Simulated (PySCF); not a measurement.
**CrCl₂O₂: NMR shifts, electronic excitations and K edges in gas and solvents**

Aim: compute the NMR shifts, electronic excitations and K edges of CrCl₂O₂ (`[O]=[Cr](=[O])([Cl])[Cl]`), and see what a dielectric continuum does where one was used.

Computed with PySCF 2.14.0, with density-fitted response routines of our own, on a single molecule, in the gas phase or a continuum. Atoms count from 0, in the outputs and in this text.

## (1) The starting structure

5 atoms, charge 0, multiplicity 1; geometry from: GFN2-xTB.

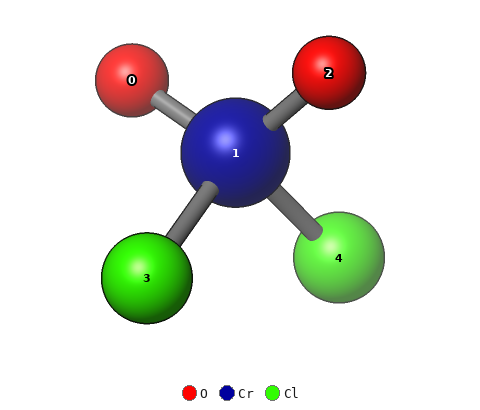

As it starts; oxygen red, chromium blue, chlorine green, atoms numbered.

## (2) Geometry optimisation at PBE0-D3(BJ)/def2-SVP

The job: settings as JSON, then the geometry in Å.

```
{"job": {"xc": "PBE0", "basis": "def2-SVP", "d3": "d3bj", "grid": 1, "kind": "geom"}, "charge": 0, "multiplicity": 1}
O      0.111390    -1.106832     1.204462
Cr    -0.009084     0.032163     0.158675
O     -0.236962     1.473054     0.685441
Cl     1.683961     0.033463    -0.968076
Cl    -1.540683    -0.428996    -1.097687
```

On the command line:

```
$ OMP_NUM_THREADS=1 python probes_run.py task.json out
```

One launch serves the whole session: the jobs run in the order shown.

Standard output:

```text
step   0  E = -2114.15562976  max force = 0.027978
step   1  E = -2114.16440277  max force = 0.023070
step   2  E = -2114.16509823  max force = 0.003373
step   3  E = -2114.16520243  max force = 0.001768
step   4  E = -2114.16520353  max force = 0.000671
step   5  E = -2114.16520120  max force = 0.000717
step   6  E = -2114.16520753  max force = 0.000766
step   7  E = -2114.16521307  max force = 0.000471
step   8  E = -2114.16521878  max force = 0.000299
optimisation converged
```

It took 80 s on 1 thread, shared host.

The steps of the relaxation:

| step | energy from step 0 (eV) | largest force component (eV/Å) |
| --- | --- | --- |
| 0 | 0.0000 | 1.4387 |
| 1 | -0.2387 | 1.1863 |
| 2 | -0.2577 | 0.1734 |
| 3 | -0.2605 | 0.0909 |
| 4 | -0.2605 | 0.0345 |
| 5 | -0.2605 | 0.0369 |
| 6 | -0.2606 | 0.0394 |
| 7 | -0.2608 | 0.0242 |
| 8 | -0.2609 | 0.0154 |

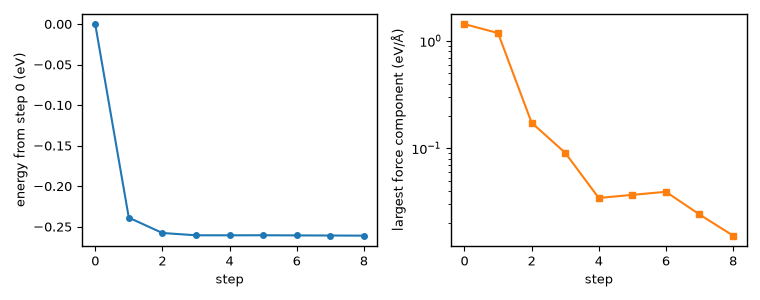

Energy and largest force along the relaxation.

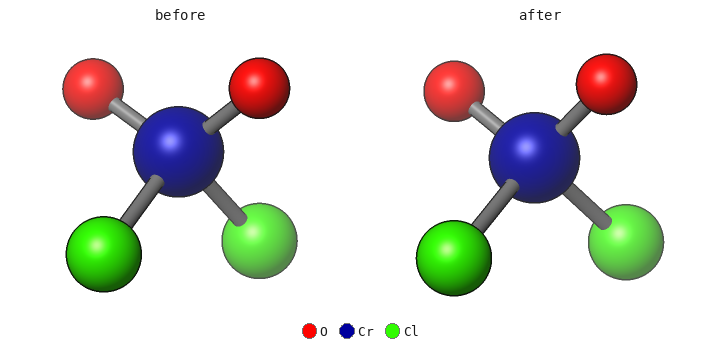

Before and after, at one scale.

Close pairs (by a distance rule), those that changed most:

| bond | before (Å) | after (Å) | change (Å) |
| --- | --- | --- | --- |
| Cr1–Cl3 | 2.034 | 2.114 | +0.081 |
| Cr1–Cl4 | 2.034 | 2.111 | +0.077 |
| O0–Cr1 | 1.551 | 1.524 | -0.027 |
| Cr1–O2 | 1.551 | 1.525 | -0.026 |

The next job starts from the end point, and lists it.

| at the end point | value |
| --- | --- |
| point group (found at 0.08 Å tolerance) | C2v |
| rotational constants (GHz, main isotopes) | 3.323, 1.909, 1.586 |
| dipole moment (D) | 0.56 |

## (3) NMR shieldings: PBE0/pcSseg-1 in methanol

The job: settings as JSON, then the geometry in Å.

```
{"job": {"kind": "nmr", "xc": "PBE0", "basis": "pcSseg-1", "solvent": "methanol", "pop": true}, "charge": 0, "multiplicity": 1}
O      0.079161    -1.055142     1.185536
Cr    -0.003094     0.020428     0.108842
O     -0.200182     1.372958     0.784761
Cl     1.808078     0.045279    -0.981573
Cl    -1.675223    -0.380612    -1.115083
```

Method: GIAO PBE0/pcSseg-1 NMR shielding, non-relativistic, IEF-PCM methanol.

Standard output:

```text
coarse grid: 30448 points
cycle   1  E = -2114.3485858552  dE =  4.987e-01  |g| = 1.143e+00  |ddm| = 2.879e+00
cycle   2  E = -2106.9490978534  dE =  7.399e+00  |g| = 7.615e+00  |ddm| = 2.581e+00
cycle   3  E = -2114.4491323484  dE = -7.500e+00  |g| = 7.712e-01  |ddm| = 2.062e+00
cycle   4  E = -2114.5296657112  dE = -8.053e-02  |g| = 3.847e-01  |ddm| = 5.443e-01
cycle   5  E = -2114.5525958649  dE = -2.293e-02  |g| = 6.410e-02  |ddm| = 2.281e-01
cycle   6  E = -2114.5532007569  dE = -6.049e-04  |g| = 3.437e-02  |ddm| = 4.215e-02
cycle   7  E = -2114.5533091184  dE = -1.084e-04  |g| = 1.731e-02  |ddm| = 1.531e-02
cycle   8  E = -2114.5533650040  dE = -5.589e-05  |g| = 1.341e-03  |ddm| = 8.732e-03
cycle   9  E = -2114.5533654227  dE = -4.187e-07  |g| = 6.730e-04  |ddm| = 1.311e-03
final grid: 59168 points
cycle  10  E = -2114.5533943719  dE =  1.957e-06  |g| = 4.048e-03  |ddm| = 1.783e-03
cycle  11  E = -2114.5533142036  dE =  8.017e-05  |g| = 2.525e-02  |ddm| = 8.957e-03
cycle  12  E = -2114.5533965186  dE = -8.231e-05  |g| = 2.270e-04  |ddm| = 7.623e-03
cycle  13  E = -2114.5533965266  dE = -7.986e-09  |g| = 8.373e-05  |ddm| = 1.620e-04
cycle  14  E = -2114.5533965281  dE = -1.541e-09  |g| = 2.705e-05  |ddm| = 7.162e-05
cycle  15  E = -2114.5533965281  dE = -2.456e-11  |g| = 3.130e-05  |ddm| = 3.054e-05
converged SCF energy = -2114.5533965281

GIAO shielding tensors (ppm)
atom      isotropic    diamagn.    paramagn.     s11        s22        s33       span
  0 O    -1230.778     402.069   -1632.847  -2203.492  -1045.252   -443.590   1759.902
  1 Cr   -3392.304    1814.988   -5207.292  -3986.787  -3615.640  -2574.486   1412.301
  2 O    -1231.865     402.080   -1633.945  -2202.442  -1048.214   -444.940   1757.503
  3 Cl     133.576    1146.754   -1013.178   -737.919    483.282    655.365   1393.284
  4 Cl     136.373    1146.758   -1010.385   -735.184    483.899    660.403   1395.586
```

Run time: 29 s. Hardware: 1 thread, shared host.

The references, computed at this level on geometries of the same kind, shield at (ppm): 17O H2O 343.0. Their shielding less the atom's gives the shift. The references are single molecules in the same continuum, so shifts against H2O, NH3, PH3, H3PO4 or CFCl3 are not on the usual liquid scales and can be off by tens of ppm. Atoms listed in one row are averaged.

| atoms | environment | σ (ppm) | δ (ppm) |
| --- | --- | --- | --- |
| O0, O2 | oxygen bonded to Cr | -1231.3 | 1574.3 |
| Cr1 | Cr bonded to 2 Cl, 2 O | -3392 | – |
| Cl3, Cl4 | chlorine bonded to Cr | 135 | – |

The run also stored atomic charges by several schemes (e):

| atoms | Mulliken | IAO | Hirshfeld | ESP fit |
| --- | --- | --- | --- | --- |
| O0, O2 | -0.34 | -0.34 | -0.18 | -0.13 |
| Cr1 | 0.89 | 1.28 | 0.47 | 0.33 |
| Cl3, Cl4 | -0.11 | -0.30 | -0.06 | -0.04 |

ESP fit charges:

| atom | value (e) |
| --- | --- |
| O0 | -0.13 |
| Cr1 | 0.33 |
| O2 | -0.13 |
| Cl3 | -0.04 |
| Cl4 | -0.04 |

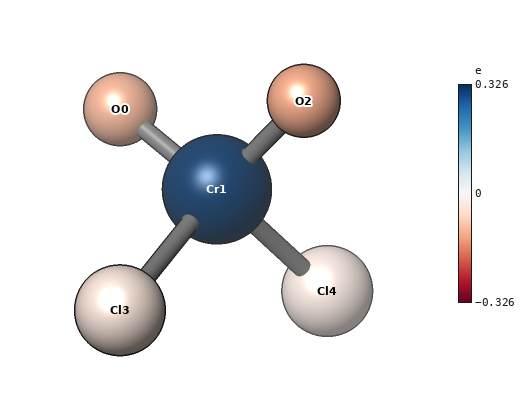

ESP fit charges, as colours on the atoms.

Mayer bond orders: O0–Cr1 1.95, Cr1–O2 1.95, Cr1–Cl3 1.17, Cr1–Cl4 1.18.

## (4) Shielding tensors: PBE0/pcSseg-1 in water

The job: settings as JSON, then the geometry in Å.

```
{"job": {"kind": "nmr", "xc": "PBE0", "basis": "pcSseg-1", "solvent": "water", "pop": false}, "charge": 0, "multiplicity": 1}
O      0.079161    -1.055142     1.185536
Cr    -0.003094     0.020428     0.108842
O     -0.200182     1.372958     0.784761
Cl     1.808078     0.045279    -0.981573
Cl    -1.675223    -0.380612    -1.115083
```

Method: GIAO PBE0/pcSseg-1 NMR shielding, non-relativistic, IEF-PCM water.

Standard output:

```text
coarse grid: 30448 points
cycle   1  E = -2114.3487523803  dE =  4.985e-01  |g| = 1.144e+00  |ddm| = 2.879e+00
cycle   2  E = -2106.9642698799  dE =  7.384e+00  |g| = 7.610e+00  |ddm| = 2.579e+00
cycle   3  E = -2114.4496425118  dE = -7.485e+00  |g| = 7.703e-01  |ddm| = 2.060e+00
cycle   4  E = -2114.5299995500  dE = -8.036e-02  |g| = 3.826e-01  |ddm| = 5.413e-01
cycle   5  E = -2114.5526481198  dE = -2.265e-02  |g| = 6.373e-02  |ddm| = 2.266e-01
cycle   6  E = -2114.5532438524  dE = -5.957e-04  |g| = 3.423e-02  |ddm| = 4.184e-02
cycle   7  E = -2114.5533519257  dE = -1.081e-04  |g| = 1.715e-02  |ddm| = 1.521e-02
cycle   8  E = -2114.5534067665  dE = -5.484e-05  |g| = 1.326e-03  |ddm| = 8.655e-03
cycle   9  E = -2114.5534071770  dE = -4.105e-07  |g| = 6.642e-04  |ddm| = 1.299e-03
final grid: 59168 points
cycle  10  E = -2114.5534361844  dE =  1.896e-06  |g| = 3.988e-03  |ddm| = 1.765e-03
cycle  11  E = -2114.5533584796  dE =  7.770e-05  |g| = 2.486e-02  |ddm| = 8.820e-03
cycle  12  E = -2114.5534382678  dE = -7.979e-05  |g| = 2.269e-04  |ddm| = 7.506e-03
cycle  13  E = -2114.5534382758  dE = -8.012e-09  |g| = 8.364e-05  |ddm| = 1.630e-04
cycle  14  E = -2114.5534382773  dE = -1.527e-09  |g| = 2.718e-05  |ddm| = 7.130e-05
cycle  15  E = -2114.5534382773  dE = -4.047e-11  |g| = 3.092e-05  |ddm| = 3.032e-05
converged SCF energy = -2114.5534382773

GIAO shielding tensors (ppm)
atom      isotropic    diamagn.    paramagn.     s11        s22        s33       span
  0 O    -1230.274     402.079   -1632.353  -2202.513  -1044.839   -443.468   1759.045
  1 Cr   -3392.396    1814.978   -5207.374  -3987.645  -3615.079  -2574.463   1413.183
  2 O    -1231.367     402.090   -1633.456  -2201.469  -1047.810   -444.821   1756.647
  3 Cl     132.907    1146.753   -1013.846   -739.048    483.030    654.738   1393.787
  4 Cl     135.678    1146.756   -1011.078   -736.353    483.636    659.753   1396.107
```

It took 24 s on 1 thread, shared host.

Key values: σ O0 -1230.8, Cr1 -3392, Cl3 134 ppm (means over like atoms).

## (5) Excited states and response: CAM-B3LYP/def2-SVPD

The job: settings as JSON, then the geometry in Å.

```
{"job": {"kind": "uv", "xc": "CAM-B3LYP", "basis": "def2-SVPD", "dynamic": true, "nstates": 6, "ntriplets": 0}, "charge": 0, "multiplicity": 1}
O      0.079161    -1.055142     1.185536
Cr    -0.003094     0.020428     0.108842
O     -0.200182     1.372958     0.784761
Cl     1.808078     0.045279    -0.981573
Cl    -1.675223    -0.380612    -1.115083
```

Method: TDDFT CAM-B3LYP/def2-SVPD, vertical, gas phase, core orbitals frozen in the response.

Standard output:

```text
coarse grid: 30448 points
cycle   1  E = -2114.5969399705  dE =  4.466e-01  |g| = 1.276e+00  |ddm| = 3.789e+00
cycle   2  E = -2107.2665774840  dE =  7.330e+00  |g| = 6.775e+00  |ddm| = 3.570e+00
cycle   3  E = -2114.8553455983  dE = -7.589e+00  |g| = 3.427e-01  |ddm| = 2.952e+00
cycle   4  E = -2114.8605137404  dE = -5.168e-03  |g| = 2.923e-01  |ddm| = 4.058e-01
cycle   5  E = -2114.8762130762  dE = -1.570e-02  |g| = 7.574e-02  |ddm| = 2.255e-01
cycle   6  E = -2114.8770099625  dE = -7.969e-04  |g| = 4.042e-02  |ddm| = 4.670e-02
cycle   7  E = -2114.8772602560  dE = -2.503e-04  |g| = 8.884e-03  |ddm| = 2.264e-02
cycle   8  E = -2114.8772729490  dE = -1.269e-05  |g| = 4.021e-03  |ddm| = 6.384e-03
cycle   9  E = -2114.8772773736  dE = -4.425e-06  |g| = 6.781e-04  |ddm| = 4.302e-03
final grid: 59168 points
cycle  10  E = -2114.8772515003  dE =  2.036e-07  |g| = 1.988e-03  |ddm| = 2.087e-03
cycle  11  E = -2114.8772393236  dE =  1.218e-05  |g| = 9.218e-03  |ddm| = 5.018e-03
cycle  12  E = -2114.8772521702  dE = -1.285e-05  |g| = 3.678e-04  |ddm| = 4.082e-03
cycle  13  E = -2114.8772522015  dE = -3.137e-08  |g| = 1.698e-04  |ddm| = 3.627e-04
cycle  14  E = -2114.8772522123  dE = -1.074e-08  |g| = 1.257e-04  |ddm| = 2.406e-04
cycle  15  E = -2114.8772522202  dE = -7.967e-09  |g| = 6.322e-05  |ddm| = 2.476e-04
cycle  16  E = -2114.8772522222  dE = -1.934e-09  |g| = 6.217e-06  |ddm| = 1.421e-04
cycle  17  E = -2114.8772522222  dE = -4.229e-11  |g| = 3.002e-06  |ddm| = 1.947e-05
converged SCF energy = -2114.8772522222

Static polarisability (au): isotropic 68.465, principal 56.559 65.160 83.674

Singlet excitations
state   eV       nm        f      main configurations
  1   3.0577    405.5   0.00000   H-1->L 0.98
  2   3.0831    402.1   0.00149   H-2->L 0.88
  3   3.2769    378.4   0.01332   H->L 0.57, H-2->L+1 0.28
  4   3.5462    349.6   0.02809   H-2->L+1 0.39, H->L 0.32, H-4->L+1 0.24
  5   3.8470    322.3   0.00000   H-2->L+2 0.84, H-4->L+2 0.13
  6   3.9298    315.5   0.00000   H->L+2 0.44, H-3->L 0.38, H-1->L+1 0.14
```

Run time: 39 s. Hardware: 1 thread, shared host.

Frontier orbitals and where they lie:

| orbital | eV | atoms |
| --- | --- | --- |
| HOMO−3 | -12.25 | Cl4 36 %, Cl3 36 %, O2 10 % |
| HOMO−2 | -11.43 | Cl4 32 %, Cl3 32 %, O0 17 % |
| HOMO−1 | -11.28 | Cl3 44 %, Cl4 42 %, O2 7 % |
| HOMO | -11.15 | Cl3 46 %, Cl4 46 %, O0 4 % |
| LUMO | -4.28 | Cr1 61 %, Cl4 10 %, Cl3 10 % |
| LUMO+1 | -3.51 | Cr1 59 %, O0 19 %, O2 18 % |
| LUMO+2 | -3.36 | Cr1 56 %, Cl4 11 %, Cl3 11 % |

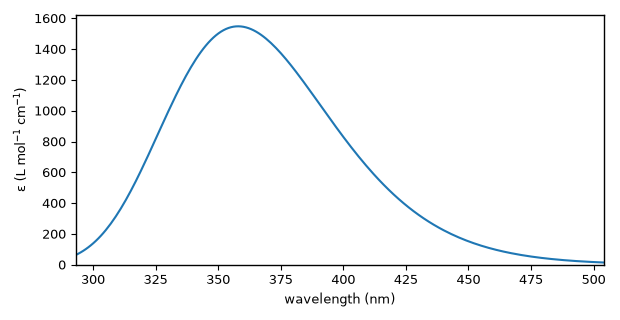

Absorption spectrum: each of the 6 states is a Gaussian band of 0.4 eV half-width at 1/e. Beyond the last state computed it falls off for lack of states.

Ground-state properties from the same run:

| property | computed |
| --- | --- |
| dipole moment (D) | 0.37 |
| polarisability (Å³) | 10.15 |
| HOMO–LUMO gap (eV) | 6.87 |
| −ε(HOMO) (eV) | 11.15 |
| C6 with itself (au) | 1665 |

[end of part 1 of 2]
